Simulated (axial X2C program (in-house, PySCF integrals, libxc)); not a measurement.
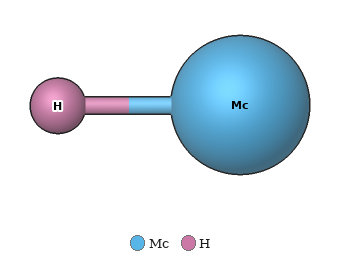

*The molecule at the reference distance of 1.924 Å.*

Relativistic diatomic calculation for McH²⁺

McH²⁺, single determinant with M_S = 1 and |Λ| = 1 (not the lowest found). Computed at this level: PBE0, spin-free X2C-1e, Mc dyall-v2z, H dyall-v2z (cores contracted) (axial X2C program (in-house, PySCF integrals, libxc)).

## Results in brief

| quantity | value |
| --- | --- |
| outcome | converged |
| largest ⟨S²⟩ along the curve | 2.00 |
| hardware | 1 thread of Arm Neoverse N1, 16 GiB of memory available, shared host |
| wall time | 4.7 s |
| peak memory | 0.34 GiB |

## Notes

To bear in mind: 9 of the 10 points asked for were kept; at some distances an empty level lies below a filled one, since the occupations are held fixed.

## The input
```
{"zs": [115, 1], "q": 2, "bas": ["dyall-v2z", "dyall-v2z"], "levels": ["PBE0", "HF", "TPSSh", "BHandHLYP"], "cc": false, "r0": 1.94, "npts": 10, "nst": 2, "ntry": 6}
```

The line is the task of a batch: nuclear charges, charge, bases, the levels to run, a first guess of the distance and further settings. This report covers PBE0 without spin-orbit coupling. The log is that of the reference distance 1.924 Å.

Launched within a batch (the task file carries these settings):
```bash
python <driver script> task.json out
```

## Output
```
spin-free X2C-1e  PBE0
basis functions 166  fitting functions 863  grid points 5070
iter        total energy     max residual
   1     -50568.938123039     5.48e-01
   2     -50568.939965820     3.94e-04
   3     -50568.939968742     4.58e-04
   4     -50568.939970058     9.45e-05
   5     -50568.939970129     1.25e-05
   6     -50568.939970132     5.40e-06
   7     -50568.939970132     1.81e-06
converged
one-electron -67766.84747112  Coulomb 17925.42678829  exact exchange -185.63764285  xc functional -573.51125945  nuclear repulsion 31.62961500
```

## The points of the curve

| R (Å) | E (hartree) | dipole (D; origin at the first atom, positive when the second is positive) | highest filled (eV) | lowest empty (eV) |
| --- | --- | --- | --- | --- |
| 1.674 | −50568.903871 | 1.66 | −19.41 | −19.89 |
| 1.751 | −50568.918270 | 1.78 | −19.32 | −19.61 |
| 1.809 | −50568.926944 | 1.86 | −19.26 | −19.38 |
| 1.866 | −50568.934094 | 1.93 | −19.21 | −19.14 |
| 1.924 | −50568.939970 | 2.00 | −19.16 | −18.90 |
| 1.991 | −50568.945466 | 2.08 | −19.11 | −18.62 |
| 2.059 | −50568.949740 | 2.16 | −19.06 | −18.35 |
| 2.145 | −50568.953751 | 2.25 | −19.01 | −18.01 |
| 2.251 | −50568.956866 | 2.35 | −18.95 | −17.64 |

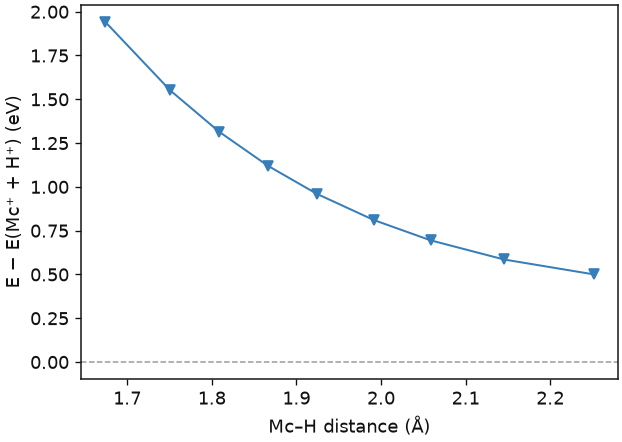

*Energy at 9 bond lengths, for one set of occupations held fixed; the line joins the points.*

The lowest point is at 2.25 Å, the end of the range, so no minimum is bracketed. The whole curve lies above Mc⁺ + H⁺, so the molecule isn't bound against them at this level.

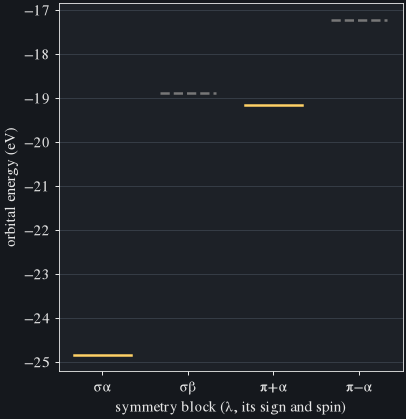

*Orbital energies near the frontier at 1.92 Å, filled (solid) and empty (dashed); a label such as π−α means λ = −1 and α spin.*

The highest filled orbital (π+α; 99 % Mc p) lies at −19.16 eV, the lowest empty one (σβ; 56 % Mc p, 39 % H s) at −18.90 eV.
